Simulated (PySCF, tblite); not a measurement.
# C3H2F5NO: Lewis adducts, part 2 of 3

tblite 0.8.0 and PySCF 2.14.0. Atoms count from 0. The steps go on from the part before.

### Step 6. Optimising the geometry with GFN2-xTB

This step treats C₃H₃F₅NO−, `N[C@H]([O-])C(F)(F)C(F)(F)F`.

Job settings and geometry (Å):

```
{"job": {"kind": "relax", "xc": "GFN2-xTB", "basis": "xTB"}, "charge": -1, "multiplicity": 1}
N     -1.535100    -1.094200     0.445300
C     -1.097700     0.006200    -0.218400
O     -1.580600     0.524900    -1.145400
C      0.232600     0.584100     0.358600
F      0.537100    -0.019900     1.573300
F      0.088500     1.880200     0.572100
C      1.445600     0.343500    -0.574000
F      2.576000     0.734100     0.040300
F      1.550500    -0.969900    -0.842600
F      1.295100     1.007800    -1.683500
H     -2.413000    -1.518100     0.108400
H     -1.088900    -1.481000     1.256900
H     -1.607400     0.700500     0.503400
```

The program printed:

```text
step      E/eV     max force
  0   -1052.35538   13.246
  1   -1054.22020    5.609
  2   -1054.88376    3.538
  3   -1055.50616    4.623
  4   -1055.69289    1.274
  5   -1055.77579    0.949
  6   -1055.88448    0.580
  7   -1055.89602    0.509
  8   -1055.91871    0.509
  9   -1055.92937    0.423
 10   -1055.93933    0.265
 11   -1055.94347    0.178
 12   -1055.94596    0.158
 13   -1055.94794    0.176
 14   -1055.95122    0.290
 15   -1055.95673    0.391
 16   -1055.96442    0.383
 17   -1055.97122    0.275
 18   -1055.97685    0.221
 19   -1055.98224    0.258
 20   -1055.98723    0.307
 21   -1055.99230    0.225
 22   -1055.99688    0.195
 23   -1056.00059    0.172
 24   -1056.00410    0.232
 25   -1056.00773    0.227
 26   -1056.00722    0.369
 27   -1056.01221    0.152
 28   -1056.01364    0.136
 29   -1056.01675    0.150
 30   -1056.01790    0.109
 31   -1056.01945    0.093
 32   -1056.02059    0.091
 33   -1056.02207    0.122
 34   -1056.02398    0.139
 35   -1056.02659    0.169
 36   -1056.02981    0.173
 37   -1056.03318    0.162
 38   -1056.03367    0.439
 39   -1056.03750    0.165
 40   -1056.03937    0.114
 41   -1056.04226    0.293
 42   -1056.04377    0.138
 43   -1056.04635    0.129
 44   -1056.05032    0.321
 45   -1056.05363    0.165
 46   -1056.05626    0.285
 47   -1056.05960    0.286
 48   -1056.06356    0.181
 49   -1056.06538    0.506
 50   -1056.07032    0.235
 51   -1056.07436    0.201
 52   -1056.08070    0.313
 53   -1056.08595    0.383
 54   -1056.09265    0.307
 55   -1056.09632    0.395
 56   -1056.10048    0.159
 57   -1056.10441    0.167
 58   -1056.11072    0.342
 59   -1056.11425    0.184
 60   -1056.11866    0.182
 61   -1056.12279    0.255
 62   -1056.12467    0.137
 63   -1056.12687    0.149
 64   -1056.13142    0.215
 65   -1056.13329    0.132
 66   -1056.13583    0.103
 67   -1056.13744    0.099
 68   -1056.13883    0.115
 69   -1056.14034    0.114
 70   -1056.14161    0.116
 71   -1056.14259    0.085
 72   -1056.14336    0.148
 73   -1056.14475    0.140
 74   -1056.14797    0.143
 75   -1056.15031    0.117
 76   -1056.15128    0.078
 77   -1056.15157    0.128
 78   -1056.15207    0.061
 79   -1056.15271    0.077
 80   -1056.15403    0.134
 81   -1056.15499    0.121
 82   -1056.15561    0.056
 83   -1056.15587    0.046
 84   -1056.15611    0.058
 85   -1056.15650    0.071
 86   -1056.15709    0.074
 87   -1056.15777    0.091
 88   -1056.15829    0.052
 89   -1056.15861    0.118
 90   -1056.15903    0.056
 91   -1056.15931    0.027
 92   -1056.15950    0.026
 93   -1056.15966    0.032
 94   -1056.15975    0.053
 95   -1056.15984    0.062
 96   -1056.15994    0.062
 97   -1056.16007    0.050
 98   -1056.16021    0.031
 99   -1056.16032    0.028
100   -1056.16041    0.024
101   -1056.16048    0.018
102   -1056.16053    0.018
103   -1056.16058    0.017
104   -1056.16063    0.019
105   -1056.16069    0.019
106   -1056.16073    0.014
107   -1056.16076    0.012
108   -1056.16078    0.013
109   -1056.16079    0.012
110   -1056.16080    0.010
111   -1056.16082    0.010
112   -1056.16083    0.010
```

The steps of the relaxation: (not every step is listed)

```tsv
step	energy from step 0 (eV)	largest force (eV/Å)
0	0.0000	13.2461
1	-1.8648	5.6089
2	-2.5284	3.5382
3	-3.1508	4.6232
4	-3.3375	1.2738
5	-3.4204	0.9495
6	-3.5291	0.5799
7	-3.5406	0.5090
8	-3.5633	0.5091
17	-3.6158	0.2748
26	-3.6518	0.3694
35	-3.6712	0.1687
44	-3.6949	0.3206
53	-3.7306	0.3828
62	-3.7693	0.1367
71	-3.7872	0.0848
80	-3.7986	0.1344
89	-3.8032	0.1176
98	-3.8048	0.0309
107	-3.8054	0.0123
108	-3.8054	0.0133
109	-3.8054	0.0124
110	-3.8054	0.0103
111	-3.8054	0.0100
112	-3.8055	0.0097
```

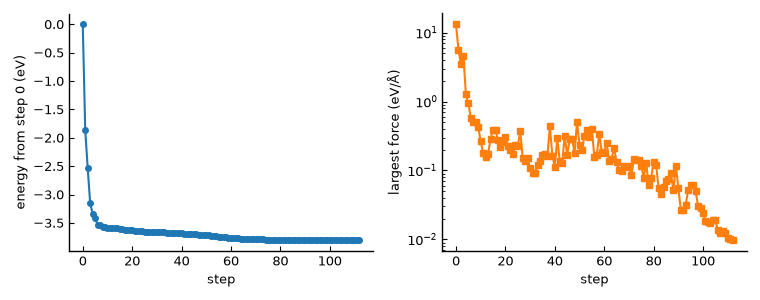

Energy and force, step by step.

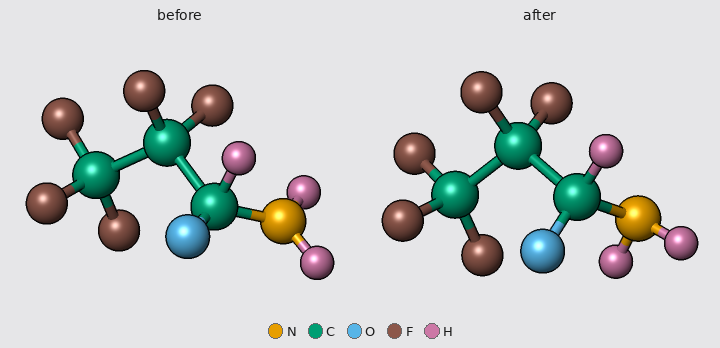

The geometry before (left) and after (right).

Distances of close pairs at the start and the end, largest changes first:

```tsv
bond	before (Å)	after (Å)	change (Å)
N0–C1	1.357	1.504	+0.146
C1–O2	1.167	1.270	+0.103
C1–C3	1.561	1.624	+0.063
C3–F5	1.321	1.369	+0.047
C6–F9	1.302	1.329	+0.027
C3–C6	1.549	1.529	-0.019
C3–F4	1.390	1.371	-0.019
C6–F7	1.345	1.361	+0.017
```

The end geometry stands in the next job.

### Step 7. Harmonic vibrations with GFN2-xTB

Job settings and geometry (Å):

```
{"job": {"kind": "ir", "xc": "GFN2-xTB", "basis": "xTB"}, "charge": -1, "multiplicity": 1}
N     -1.338148    -1.138424     0.726740
C     -1.252021     0.235542     0.121241
O     -1.515949     0.357069    -1.115213
C      0.275678     0.670224     0.458615
F      0.776617     0.185434     1.639485
F      0.376704     2.029135     0.586450
C      1.252542     0.264128    -0.645893
F      2.545491     0.424088    -0.250656
F      1.160693    -1.024603    -0.988022
F      1.138603     0.985415    -1.755914
H     -0.860518    -1.772945     0.089941
H     -2.319989    -1.397049     0.680265
H     -1.836999     0.880256     0.847446
```

The program printed:

```text
mode    cm-1     km/mol
  1      47.8      2.12
  2      63.1      3.09
  3     130.0      3.17
  4     179.6      1.35
  5     184.0      3.13
  6     224.2     15.56
  7     248.6     47.19
  8     297.7      5.61
  9     331.2      0.42
 10     347.8      3.75
 11     431.9     15.82
 12     468.2     21.00
 13     518.3     91.32
 14     523.5     26.17
 15     542.2     15.39
 16     629.9     29.24
 17     681.7     25.45
 18     858.7    143.94
 19     894.3     58.18
 20    1019.2    159.66
 21    1031.5    242.18
 22    1060.5    149.99
 23    1085.7     93.05
 24    1101.5     96.50
 25    1128.2    256.48
 26    1203.5    135.74
 27    1301.7     45.21
 28    1324.7     21.57
 29    1390.2    613.85
 30    1584.4     25.83
 31    2461.8    377.72
 32    3368.8     14.89
 33    3393.1     22.47
ZPE 179.784  H(298)-E 209.206  G(298)-E 87.479 kJ/mol  S 408.27 J/(mol K)
```

The strongest bands and the atoms that carry them (share of the mass-weighted mode):

```tsv
cm⁻¹	km/mol	atoms
859	143.9	C1 39 %, N0 37 %
1019	159.7	C3 61 %, F4 11 %
1032	242.2	C6 59 %, C3 16 %
1060	150.0	H11 37 %, H10 23 %, N0 15 %, C1 12 %
1128	256.5	C6 57 %, F9 11 %
1204	135.7	C6 50 %, C3 15 %, H12 13 %
1390	613.9	C1 52 %, O2 26 %, H12 12 %
2462	377.7	H12 95 %
```

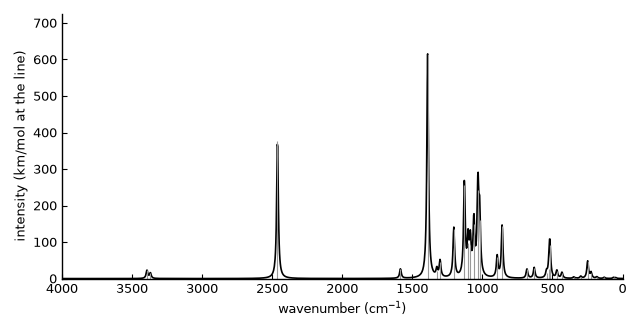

The infrared spectrum from these modes, unscaled. Lines are broadened to a width of 14 cm⁻¹ (Lorentzian).

### Step 8. Geometry optimisation at PBE0-D3(BJ)/ma-def2-SVP

This step treats C₃H₃F₅NO−, `N[C@H]([O-])C(F)(F)C(F)(F)F`.

Settings changed since step 7:

```diff
@@ -1,2 +1,2 @@
-{"job": {"kind": "ir", "xc": "GFN2-xTB", "basis": "xTB"}, "charge": -1, "multiplicity": 1}
+{"job": {"xc": "PBE0", "basis": "ma-def2-SVP", "d3": "d3bj", "grid": 1, "kind": "geom"}, "charge": -1, "multiplicity": 1}
 N     -1.338148    -1.138424     0.726740
```

The program printed:

```text
step   0  E = -744.08469201  max force = 0.027738
step   1  E = -744.08818523  max force = 0.015093
step   2  E = -744.08903070  max force = 0.003245
step   3  E = -744.08926890  max force = 0.002213
step   4  E = -744.08943600  max force = 0.002067
step   5  E = -744.08956212  max force = 0.002071
step   6  E = -744.08960155  max force = 0.001273
step   7  E = -744.08962375  max force = 0.000631
step   8  E = -744.08963649  max force = 0.000864
step   9  E = -744.08964702  max force = 0.000833
step  10  E = -744.08965257  max force = 0.000874
step  11  E = -744.08965424  max force = 0.000502
step  12  E = -744.08965410  max force = 0.000637
step  13  E = -744.08965730  max force = 0.000605
step  14  E = -744.08966057  max force = 0.000451
step  15  E = -744.08966242  max force = 0.000308
optimisation converged
```

Wall time 4.6 min (1 thread of Arm Neoverse V1, shared host); peak memory 0.81 GiB.

The steps of the relaxation:

```tsv
step	energy from step 0 (eV)	largest force component (eV/Å)
0	0.0000	1.4263
1	-0.0951	0.7761
2	-0.1181	0.1669
3	-0.1245	0.1138
4	-0.1291	0.1063
5	-0.1325	0.1065
6	-0.1336	0.0655
7	-0.1342	0.0324
8	-0.1345	0.0444
9	-0.1348	0.0428
10	-0.1350	0.0449
11	-0.1350	0.0258
12	-0.1350	0.0328
13	-0.1351	0.0311
14	-0.1352	0.0232
15	-0.1353	0.0158
```

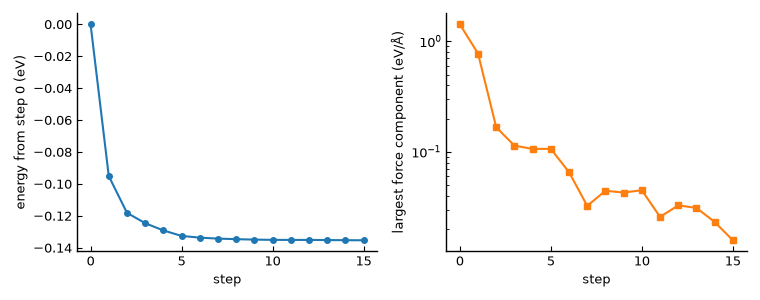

Energy and largest force along the relaxation.

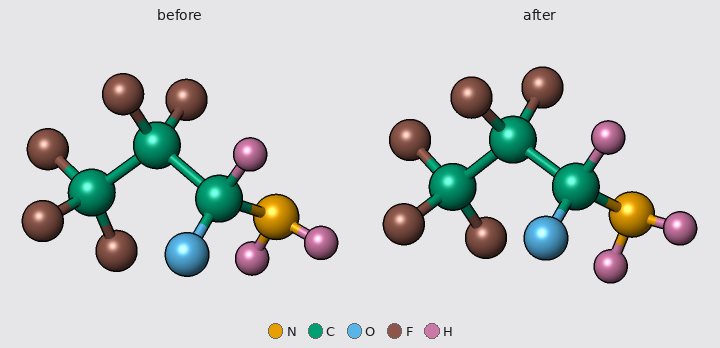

The geometry before (left) and after (right).

Close pairs (by a distance rule), those that changed most:

```tsv
bond	before (Å)	after (Å)	change (Å)
C1–C3	1.624	1.564	-0.060
C1–O2	1.270	1.302	+0.032
C3–C6	1.529	1.548	+0.019
C6–F7	1.361	1.352	-0.009
N0–C1	1.504	1.495	-0.009
C3–F4	1.371	1.363	-0.008
C1–H12	1.134	1.140	+0.006
C3–F5	1.369	1.363	-0.006
```

The next job starts from the end point, and lists it.

```tsv
at the end point	value
point group (found at 0.08 Å tolerance)	C1
rotational constants (GHz, main isotopes)	1.757, 1.197, 1.140
```

### Step 9. Single point (C3H3F5NO−): wB97X-D3(BJ)/ma-def2-SVP

Geometry: PBE0-D3(BJ)/ma-def2-SVP.

Job settings and geometry (Å):

```
{"job": {"kind": "sp", "xc": "wB97X", "basis": "ma-def2-SVP", "d3": "d3bj", "grid": 2}, "charge": -1, "multiplicity": 1}
N     -1.363115    -1.123846     0.617140
C     -1.206240     0.293224     0.167458
O     -1.598436     0.573526    -1.042420
C      0.289069     0.684964     0.405892
F      0.746239     0.348055     1.644890
F      0.415533     2.039412     0.326884
C      1.318730     0.118430    -0.601804
F      2.577025     0.341329    -0.160466
F      1.196101    -1.204894    -0.743757
F      1.233487     0.673292    -1.800505
H     -1.148210    -1.687695    -0.207648
H     -2.365461    -1.247762     0.749667
H     -1.697597     0.883357     1.010185
```

The program printed:

```text
coarse grid: 12696 points
cycle   1  E = -744.4045970484  dE =  1.758e+00  |g| = 1.453e+00  |ddm| = 4.316e+00
cycle   2  E = -744.2244933230  dE =  1.801e-01  |g| = 1.838e+00  |ddm| = 1.336e+01
cycle   3  E = -744.8135599212  dE = -5.891e-01  |g| = 1.780e-01  |ddm| = 1.076e+01
cycle   4  E = -744.8185819777  dE = -5.022e-03  |g| = 8.434e-02  |ddm| = 5.188e-01
cycle   5  E = -744.8199614354  dE = -1.379e-03  |g| = 1.454e-02  |ddm| = 3.143e-01
cycle   6  E = -744.8200127087  dE = -5.127e-05  |g| = 4.084e-03  |ddm| = 4.420e-02
cycle   7  E = -744.8200184037  dE = -5.695e-06  |g| = 1.522e-03  |ddm| = 2.625e-02
final grid: 129960 points
cycle   8  E = -744.9342005840  dE = -4.271e-05  |g| = 7.283e-03  |ddm| = 4.892e-02
cycle   9  E = -744.9341989331  dE =  1.651e-06  |g| = 8.037e-03  |ddm| = 2.719e-02
cycle  10  E = -744.9342097056  dE = -1.077e-05  |g| = 7.034e-04  |ddm| = 1.965e-02
cycle  11  E = -744.9342097963  dE = -9.078e-08  |g| = 3.092e-04  |ddm| = 1.799e-03
cycle  12  E = -744.9342098180  dE = -2.166e-08  |g| = 9.581e-05  |ddm| = 1.604e-03
cycle  13  E = -744.9342098204  dE = -2.374e-09  |g| = 2.042e-05  |ddm| = 2.983e-04
converged SCF energy = -744.9342098204
```

Run time: 15 s. Hardware: 1 thread of Arm Neoverse V1, shared host; peak memory 0.95 GiB.

### Step 10. Single point (C3H3F5NO−): wB97X-D3(BJ)/ma-def2-SVP in dichloromethane

Geometry: PBE0-D3(BJ)/ma-def2-SVP.

Settings changed since step 9:

```diff
@@ -1,2 +1,2 @@
-{"job": {"kind": "sp", "xc": "wB97X", "basis": "ma-def2-SVP", "d3": "d3bj", "grid": 2}, "charge": -1, "multiplicity": 1}
+{"job": {"kind": "sp", "xc": "wB97X", "basis": "ma-def2-SVP", "d3": "d3bj", "grid": 2, "solvent": "dichloromethane"}, "charge": -1, "multiplicity": 1}
 N     -1.363115    -1.123846     0.617140
```

The program printed:

```text
final grid: 129960 points
cycle   1  E = -745.0203730917  dE = -2.214e-03  |g| = 3.474e-02  |ddm| = 1.403e+00
cycle   2  E = -745.0205324420  dE = -1.594e-04  |g| = 3.486e-02  |ddm| = 2.691e-01
cycle   3  E = -745.0207607935  dE = -2.284e-04  |g| = 5.362e-03  |ddm| = 1.007e-01
cycle   4  E = -745.0207785136  dE = -1.772e-05  |g| = 2.480e-03  |ddm| = 7.608e-02
cycle   5  E = -745.0207812367  dE = -2.723e-06  |g| = 7.697e-04  |ddm| = 2.604e-02
cycle   6  E = -745.0207814762  dE = -2.396e-07  |g| = 2.560e-04  |ddm| = 4.774e-03
cycle   7  E = -745.0207815152  dE = -3.898e-08  |g| = 9.631e-05  |ddm| = 1.991e-03
cycle   8  E = -745.0207815219  dE = -6.646e-09  |g| = 3.030e-05  |ddm| = 9.216e-04
converged SCF energy = -745.0207815219
```

It took 14 s on 1 thread of Arm Neoverse V1, shared host; peak memory 1.1 GiB.

### Step 11. Single point (C₃H₂F₅NO): wB97X-D3(BJ)/ma-def2-SVP in dichloromethane

Geometry: PBE0-D3(BJ)/ma-def2-SVP.

Job settings and geometry (Å):

```
{"job": {"kind": "sp", "xc": "wB97X", "basis": "ma-def2-SVP", "d3": "d3bj", "grid": 2, "solvent": "dichloromethane"}, "charge": 0, "multiplicity": 1}
N     -1.551295    -1.088122     0.450606
C     -1.086958    -0.002431    -0.195397
O     -1.598017     0.532551    -1.148585
C      0.235085     0.569480     0.379248
F      0.540285    -0.016020     1.561927
F      0.099449     1.881942     0.580922
C      1.445157     0.337713    -0.562956
F      2.564503     0.725087     0.035289
F      1.541537    -0.963029    -0.841390
F      1.304428     1.010437    -1.688821
H     -2.406046    -1.514136     0.115249
H     -1.080440    -1.474324     1.257074
```

The program printed:

```text
final grid: 124592 points
cycle   1  E = -744.3202568971  dE = -1.390e-03  |g| = 3.913e-02  |ddm| = 4.249e-01
cycle   2  E = -744.3202433430  dE =  1.355e-05  |g| = 4.503e-02  |ddm| = 1.001e-01
cycle   3  E = -744.3206232483  dE = -3.799e-04  |g| = 5.150e-03  |ddm| = 4.875e-02
cycle   4  E = -744.3206382145  dE = -1.497e-05  |g| = 1.909e-03  |ddm| = 2.255e-02
cycle   5  E = -744.3206395871  dE = -1.373e-06  |g| = 7.405e-04  |ddm| = 4.729e-03
cycle   6  E = -744.3206398271  dE = -2.400e-07  |g| = 2.097e-04  |ddm| = 2.771e-03
cycle   7  E = -744.3206398525  dE = -2.542e-08  |g| = 9.190e-05  |ddm| = 1.379e-03
cycle   8  E = -744.3206398552  dE = -2.740e-09  |g| = 1.991e-05  |ddm| = 3.603e-04
converged SCF energy = -744.3206398552
```

Wall time 13 s (1 thread of Arm Neoverse V1, shared host); peak memory 1.1 GiB.

[end of part 2 of 3]
